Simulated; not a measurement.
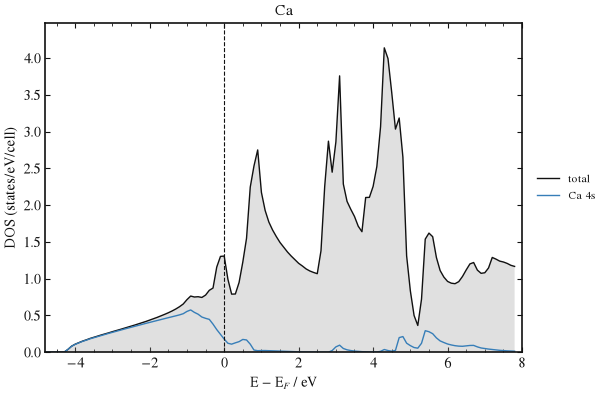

Density of states. Energies are counted from the Fermi level. The partial curves are projected on Löwdin-orthogonalised atomic shells; they sum to less than the total at higher energies, where shells without a projector contribute.

The input:

```
crystal:
  lattice:
    - [0.0, 2.786351953, 2.786351953]
    - [2.786351953, 0.0, 2.786351953]
    - [2.786351953, 2.786351953, 0.0]
  atoms:
    - { symbol: Ca, position: [0.0, 0.0, 0.0] }
basis:
  ecutwfc: 600
  ecutrho_ratio: 5
kpoints:
  mp_grid: { grid: [14, 14, 14] }
  band_path:
    path:
      - [[0.0, 0.0, 0.0], [0.5, 0.0, 0.5], [0.625, 0.25, 0.625]]
      - [[0.375, 0.375, 0.75], [0.0, 0.0, 0.0], [0.5, 0.5, 0.5], [0.5, 0.25, 0.75], [0.5, 0.0, 0.5]]
    npoints: 14
hamiltonian:
  xc: r2scan
scf:
  occupations: { method: gaussian, width: 0.05 }
  n_extra_bands: 10
output:
  forces: true
  stress: true
  eigenvalues: true
  populations: true
  dos: { projected: true, de: 0.02, nscf_kmesh: { grid: [21, 21, 21] } }
  bader: true
```

> Metal or insulator, and how many states lie at the Fermi level?

It is a metal. The density of states at the Fermi level is about 1.1 per eV and cell (mean within 0.25 eV).

A run of the r2SCAN single point behind this took 4.4 s (wall time) on 8 threads (processor not recorded). The program was a development build.
